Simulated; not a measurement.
# Geometry relaxation of SnH5OF (part 1 of 2)

System: SnH5OF.
Method: RKS PBE0-D4/def2-SVP.

The input holds or restrains some coordinates. It belongs to a series of runs on one base structure; here: pulled along the bonds that form and break, towards end B.

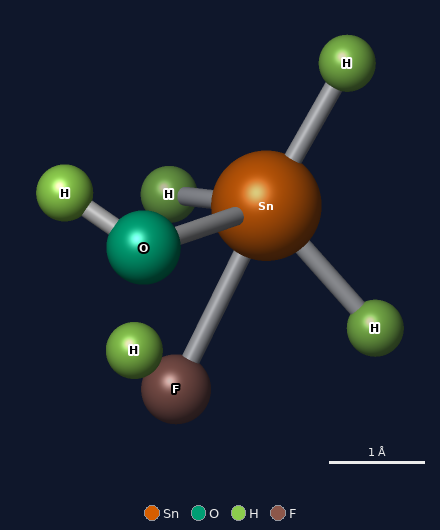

Fig. 1: The input geometry (ball-and-stick view, seen at a tilt). Sticks mark near contacts. Bond lengths as drawn: F–Sn 2.17 Å, H–O 1.01 Å, H–Sn 1.74 Å and O–Sn 2.31 Å.

## Input
```yaml
crystal:
  periodic: [false, false, false]
  atoms:
    - { symbol: Sn, position_ang: [0.0, 0.0, 0.0] }
    - { symbol: O, position_ang: [0.0, 0.0, 2.31] }
    - { symbol: H, position_ang: [-0.9095, -0.2814, 2.6471] }
    - { symbol: H, position_ang: [1.6408, 0.0, -0.5794] }
    - { symbol: H, position_ang: [-0.8195, 1.4198, -0.5794] }
    - { symbol: H, position_ang: [-0.8195, -1.4198, -0.5794] }
    - { symbol: F, position_ang: [1.1326, -1.7199, 0.6842] }
    - { symbol: H, position_ang: [0.7397, -1.1233, 1.8212] }
basis:
  gaussian: { orbitals: def2-SVP }
hamiltonian:
  xc: pbe0
  dispersion: d4
relax:
  f_tol: 0.15
  max_steps: 25
  restrain:
    - { distance: [0, 6], at: 1.87, k: 30.0 }
    - { distance: [7, 1], at: 1.01, k: 30.0 }
    - { distance: [0, 1], at: 3.16, k: 30.0 }
    - { distance: [7, 6], at: 2.12, k: 30.0 }
output:
  orbitals: {}
```

Run as:
```bash
dft run input.yaml --threads 1 --pin off --max-ram 2048MiB --backend cpu --events-out ev --progress --plain --runs-dir out
```

## Log
```
The last accepted step is kept in [file] (removed where the run ends without a failure and the disk answers)
Engine: dft, aarch64-unknown-linux-gnu
Functional definition: PBE0
  parameter a = 0.25
  parameter kappa = 0.804
  parameter beta = 0.06672455060314922
  exchange = (1 - a)*pbe_x(kappa = kappa, mu = beta*pi^2/3) + a*exact_x
  correlation = pbe_c(beta = beta)
924 factors; integrals over basis functions are off by at most 3.1e-4 eV
mean field evaluation 1: about -10661.6961 eV, gradient 5.0e1 eV
mean field evaluation 2: about -10652.0560 eV, gradient 8.6e1 eV
mean field evaluation 4: about -10666.0043 eV, gradient 4.9e0 eV
mean field evaluation 8: about -10666.0756 eV, gradient 1.3e-1 eV
mean field evaluation 16: about -10666.0756 eV, gradient 3.0e-5 eV
mean field -10666.07562634 eV, -391.9710495424 hartree, gradient 3.0e-5 eV, S^2 0.000000; 0 other end points of the search recorded, 0 dependent functions left out
the calculation of the forces begins
reference -10666.07565454 eV, -391.9710505786 hartree; 22, 22 occupied and 57, 57 virtual orbitals, 924 factors
relax step   1: F+E_penalty+E_count = -10666.17319027 eV  Δ(F+E_penalty+E_count) = +0.000e0 eV  max|allowed force component| = 3.884e0 eV/Å  E_restraint = 23.90775397 eV  max|allowed force component, restraints' pulls added| = 2.360e1 eV/Å  Δτ_max = 0.0000 Å  (25 SCF iters, accepted)
  distance Sn 0 - F 6 = 2.1700 Å
  distance H 7 - O 1 = 1.4310 Å
  distance Sn 0 - O 1 = 2.3100 Å
  distance H 7 - F 6 = 1.3428 Å
these checks for a lower state are left out or cut short: starts, cluster_reference, orbital_swaps, neighbouring_geometries, increment
924 factors; integrals over basis functions are off by at most 3.6e-4 eV
mean field -10665.96318659 eV, -391.9669174576 hartree, gradient 1.6e-5 eV, S^2 0.000000; 0 other end points of the search recorded, 0 dependent functions left out
[... from here on the field's lines of each further geometry are left out, up to the last ...]
relax step   2: F+E_penalty+E_count = -10666.05754469 eV  Δ(F+E_penalty+E_count) = +1.156e-1 eV  max|allowed force component| = 2.911e0 eV/Å  E_restraint = 9.71260490 eV  max|allowed force component, restraints' pulls added| = 1.697e1 eV/Å  Δτ_max = 0.1936 Å  (34 SCF iters, accepted)
relax step   3: F+E_penalty+E_count = -10666.34476434 eV  Δ(F+E_penalty+E_count) = -2.872e-1 eV  max|allowed force component| = 1.983e0 eV/Å  E_restraint = 2.75054119 eV  max|allowed force component, restraints' pulls added| = 7.655e0 eV/Å  Δτ_max = 0.1948 Å  (35 SCF iters, accepted)
relax step   4: F+E_penalty+E_count = -10666.73437579 eV  Δ(F+E_penalty+E_count) = -3.896e-1 eV  max|allowed force component| = 1.997e0 eV/Å  E_restraint = 0.24783414 eV  max|allowed force component, restraints' pulls added| = 2.385e0 eV/Å  Δτ_max = 0.1942 Å  (29 SCF iters, accepted)
relax step   5: F+E_penalty+E_count = -10667.31632088 eV  Δ(F+E_penalty+E_count) = -5.819e-1 eV  max|allowed force component| = 1.459e0 eV/Å  E_restraint = 0.19825306 eV  max|allowed force component, restraints' pulls added| = 1.569e0 eV/Å  Δτ_max = 0.2000 Å  (29 SCF iters, accepted)
relax step   6: F+E_penalty+E_count = -10667.71153698 eV  Δ(F+E_penalty+E_count) = -3.952e-1 eV  max|allowed force component| = 1.408e0 eV/Å  E_restraint = 0.05100488 eV  max|allowed force component, restraints' pulls added| = 6.014e-1 eV/Å  Δτ_max = 0.1980 Å  (28 SCF iters, accepted)
relax step   7: F+E_penalty+E_count = -10667.96015326 eV  Δ(F+E_penalty+E_count) = -2.486e-1 eV  max|allowed force component| = 1.129e0 eV/Å  E_restraint = 0.04314133 eV  max|allowed force component, restraints' pulls added| = 6.781e-1 eV/Å  Δτ_max = 0.1913 Å  (28 SCF iters, accepted)
relax step   8: F+E_penalty+E_count = -10668.08149923 eV  Δ(F+E_penalty+E_count) = -1.213e-1 eV  max|allowed force component| = 1.059e0 eV/Å  E_restraint = 0.03819237 eV  max|allowed force component, restraints' pulls added| = 3.097e-1 eV/Å  Δτ_max = 0.1996 Å  (29 SCF iters, accepted)
relax step   9: F+E_penalty+E_count = -10668.12774133 eV  Δ(F+E_penalty+E_count) = -4.624e-2 eV  max|allowed force component| = 9.528e-1 eV/Å  E_restraint = 0.03820989 eV  max|allowed force component, restraints' pulls added| = 5.832e-2 eV/Å  Δτ_max = 0.1890 Å  (28 SCF iters, accepted)
relax step  10: F+E_penalty+E_count = -10668.11384700 eV  Δ(F+E_penalty+E_count) = +1.389e-2 eV  max|allowed force component| = 1.394e0 eV/Å  E_restraint = 0.03264118 eV  max|allowed force component, restraints' pulls added| = 1.067e0 eV/Å  Δτ_max = 0.1978 Å  (28 SCF iters, rejected (line search))
relax step  11: F+E_penalty+E_count = -10668.13871741 eV  Δ(F+E_penalty+E_count) = -1.098e-2 eV  max|allowed force component| = 9.806e-1 eV/Å  E_restraint = 0.03751176 eV  max|allowed force component, restraints' pulls added| = 3.325e-1 eV/Å  Δτ_max = 0.0975 Å  (28 SCF iters, accepted)
relax step  12: F+E_penalty+E_count = -10668.15895981 eV  Δ(F+E_penalty+E_count) = -2.024e-2 eV  max|allowed force component| = 9.692e-1 eV/Å  E_restraint = 0.03715408 eV  max|allowed force component, restraints' pulls added| = 3.673e-1 eV/Å  Δτ_max = 0.0999 Å  (29 SCF iters, accepted)
relax step  13: F+E_penalty+E_count = -10668.15562851 eV  Δ(F+E_penalty+E_count) = +3.331e-3 eV  max|allowed force component| = 1.502e0 eV/Å  E_restraint = 0.03282106 eV  max|allowed force component, restraints' pulls added| = 1.277e0 eV/Å  Δτ_max = 0.1457 Å  (28 SCF iters, accepted)
relax step  14: F+E_penalty+E_count = -10668.22951207 eV  Δ(F+E_penalty+E_count) = -7.388e-2 eV  max|allowed force component| = 9.720e-1 eV/Å  E_restraint = 0.03623425 eV  max|allowed force component, restraints' pulls added| = 4.418e-1 eV/Å  Δτ_max = 0.1998 Å  (28 SCF iters, accepted)
relax step  15: F+E_penalty+E_count = -10668.26844396 eV  Δ(F+E_penalty+E_count) = -3.893e-2 eV  max|allowed force component| = 9.769e-1 eV/Å  E_restraint = 0.03815188 eV  max|allowed force component, restraints' pulls added| = 8.463e-2 eV/Å  Δτ_max = 0.2000 Å  (27 SCF iters, accepted)
relax step  16: F+E_penalty+E_count = -10668.27504433 eV  Δ(F+E_penalty+E_count) = -6.600e-3 eV  max|allowed force component| = 1.034e0 eV/Å  E_restraint = 0.04043886 eV  max|allowed force component, restraints' pulls added| = 7.230e-1 eV/Å  Δτ_max = 0.1972 Å  (28 SCF iters, accepted)
the calculation of the forces begins
reference -10668.19847921 eV, -392.0490629461 hartree; 22, 22 occupied and 57, 57 virtual orbitals, 924 factors
relax step  17: F+E_penalty+E_count = -10668.28871074 eV  Δ(F+E_penalty+E_count) = -1.367e-2 eV  max|allowed force component| = 9.741e-1 eV/Å  E_restraint = 0.03750864 eV  max|allowed force component, restraints' pulls added| = 1.269e-1 eV/Å  Δτ_max = 0.2000 Å  (27 SCF iters, accepted)
```

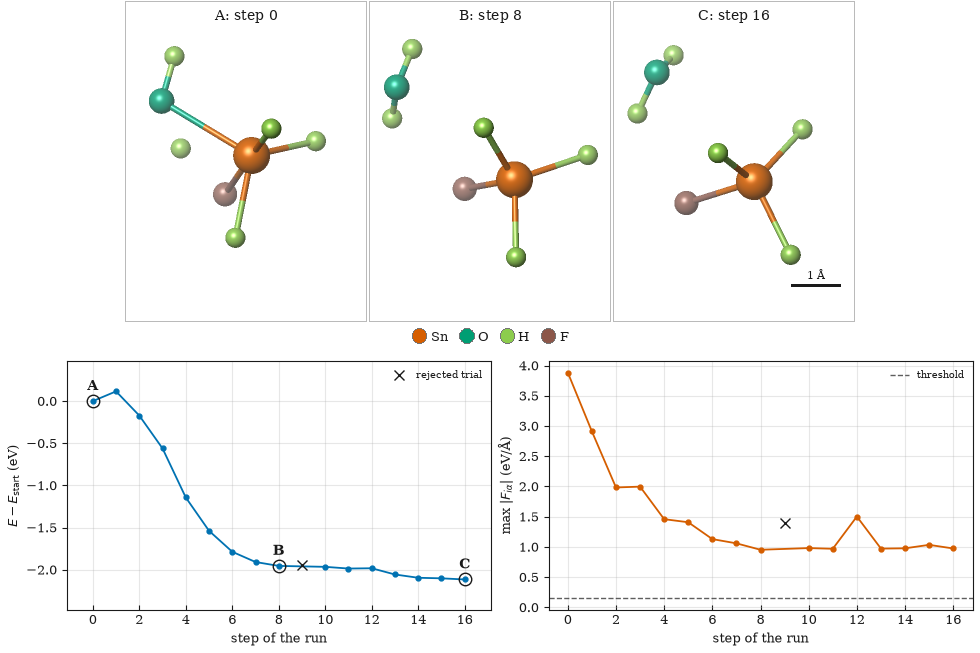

Fig. 2: Frames of the restrained relaxation (ball-and-stick view, seen at a tilt) above the curves, on which the letters mark them (the first geometry is step 0 here and step 1 in the log).

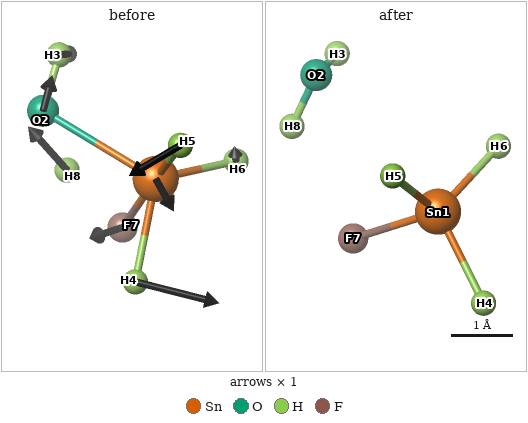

Fig. 3: Before (left) and after (right) the restrained relaxation, at one scale (ball-and-stick view, seen at a tilt). The black arrows give the displacements, at true length. The largest move after the best rigid fit is that of H4, 1.44 Å. By element the largest moves are H 1.44 Å, F 0.86 Å, O 0.64 Å, Sn 0.63 Å. Distances before and after: Sn1–O2 2.310 → 3.156 Å, O2–H8 1.431 → 0.984 Å, Sn1–F7 2.170 → 1.912 Å, O2–H3 1.010 → 0.965 Å. New bonds form: O2–H8 (1.43 → 0.98 Å). Bonds break: Sn1–O2 (2.31 → 3.16 Å). Among the angles that change: H5–Sn1–F7 176.6° → 106.3°, H4–Sn1–F7 67.2° → 101.9°, H6–Sn1–F7 72.8° → 105.3°. Over 16 geometry steps the energy falls by 2.116 eV. The largest force component goes from 3.9 to 0.97 eV/Å. The line search rejected the trial step at point 9 (counted from 0) and went back. (Atoms are counted from 1 in the order of the input.)

```
  distance Sn 0 - F 6 = 1.9122 Å
  distance H 7 - O 1 = 0.9836 Å
  distance Sn 0 - O 1 = 3.1558 Å
  distance H 7 - F 6 = 2.1189 Å
924 factors; integrals over basis functions are off by at most 9.1e-4 eV
mean field -10668.19844960 eV, -392.0490618583 hartree, gradient 2.3e-5 eV, S^2 0.000000; 1 other end points of the search recorded, 0 dependent functions left out
the calculation of the forces begins
reference -10668.19847921 eV, -392.0490629461 hartree; 22, 22 occupied and 57, 57 virtual orbitals, 924 factors
Total energy: -10668.28874034 eV, -392.0523799817 hartree
Atom 0 at     0.370198    -0.209189    -0.468284 Å, force    -0.717606     0.526558    -0.624936 eV/Å
Atom 1 at    -0.602927    -0.208672     2.533694 Å, force     0.758002    -0.258901    -0.057780 eV/Å
Atom 2 at    -1.072628    -1.042496     2.655565 Å, force     0.021287     0.038774    -0.009906 eV/Å
Atom 3 at     1.320054    -0.382777    -1.881429 Å, force     0.008609     0.008500    -0.058183 eV/Å
Atom 4 at     0.201644     1.409964     0.024718 Å, force    -0.015621     0.034165    -0.044950 eV/Å
Atom 5 at    -1.054784    -1.139913    -0.539895 Å, force    -0.061751     0.004971    -0.030695 eV/Å
Atom 6 at     1.463534    -1.061815     0.848652 Å, force     0.711724    -0.531955     0.974112 eV/Å
Atom 7 at     0.339508    -0.489701     2.551279 Å, force    -0.704645     0.177889    -0.147662 eV/Å
Dipole moment:    -0.213933    -0.099966    -0.231130 e Å
```

## Trajectory as extended XYZ (Å, eV, eV/Å), 17 frames, from step=1 to step=17
```
8
Properties=species:S:1:pos:R:3:forces:R:3 step=1 energy=-10666.17319
Sn    0.0000    0.0000    0.0000    0.2833  -0.2322  -0.9345
O     0.0000    0.0000    2.3100   -0.2186  -2.3396  -1.9546
H    -0.9095   -0.2814    2.6471    1.7479   0.3261  -0.6756
H     1.6408    0.0000   -0.5794   -0.3766   0.8815  -0.0637
H    -0.8195    1.4198   -0.5794   -0.1236   0.1249   0.6280
H    -0.8195   -1.4198   -0.5794   -0.4712   0.5782   0.0778
F     1.1326   -1.7199    0.6842   -0.4104   0.3285   3.8841
H     0.7397   -1.1233    1.8212   -0.4308   0.3325  -0.9615
8
Properties=species:S:1:pos:R:3:forces:R:3 step=2 energy=-10666.05754
Sn    0.0456   -0.0658   -0.1763    0.1156   0.1280   0.0865
O     0.0465   -0.0684    2.4566    0.9866  -2.6497  -2.9106
H    -0.9056   -0.2846    2.6467    1.4069  -0.2860  -0.2464
H     1.6449    0.0122   -0.5855    0.7295   0.9578  -0.7320
H    -0.8201    1.4198   -0.5717    0.0578  -0.1920   0.7030
H    -0.8299   -1.4191   -0.5830   -1.0126  -0.1942  -0.4700
F     1.1225   -1.7088    0.5839   -0.2984   0.1167   2.4791
H     0.6608   -1.0098    1.9536   -1.9853   2.1195   1.0903
8
Properties=species:S:1:pos:R:3:forces:R:3 step=3 energy=-10666.34476
Sn    0.0832   -0.1182   -0.2936   -0.3130   0.6194   0.1121
O     0.0746   -0.1116    2.5522    0.4495  -1.3283  -1.9832
H    -0.8904   -0.2949    2.6471    1.2356  -0.4039  -0.1207
H     1.6657    0.0274   -0.6030    1.3141   1.0859  -1.0441
H    -0.8168    1.4130   -0.5597    0.2348  -0.4857   0.7040
H    -0.8499   -1.4282   -0.5953   -1.3105  -0.5093  -0.7303
F     1.1145   -1.7013    0.4739   -0.0730  -0.3026   1.9521
H     0.5838   -0.9108    2.1026   -1.5374   1.3244   1.1102
```

The PBE0-D4/def2-SVP relaxation behind this (8 atoms in its input) needed 55 s (wall time) on one thread of Arm Neoverse V2, with a peak memory of 0.16 GiB. The host was shared, so the time is rough. The program was a development build.
